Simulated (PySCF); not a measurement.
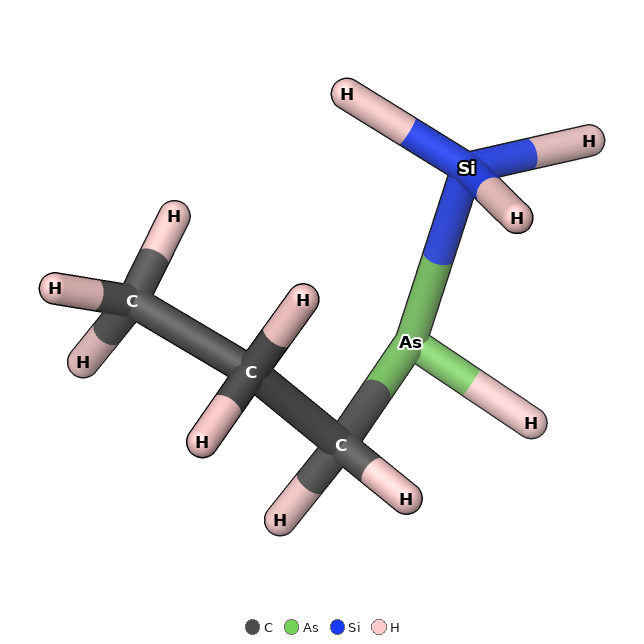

Geometry: a frame of a GFN2-xTB molecular-dynamics simulation, not a minimum. Level of theory: PBE0/pcSseg-1, gas phase (PySCF 2.14.0).

Computed properties:

The species is C₃H₁₁AsSi (`CCC[AsH][SiH3]`).
- dipole moment: 1.23 D
- HOMO energy (Kohn–Sham orbital): −6.47 eV
- LUMO energy (Kohn–Sham orbital): −0.19 eV
- HOMO–LUMO gap: 6.28 eV

The PBE0/pcSseg-1 NMR shielding run behind this (16 atoms in its input) needed 61 s (wall time) on one thread (processor not recorded).
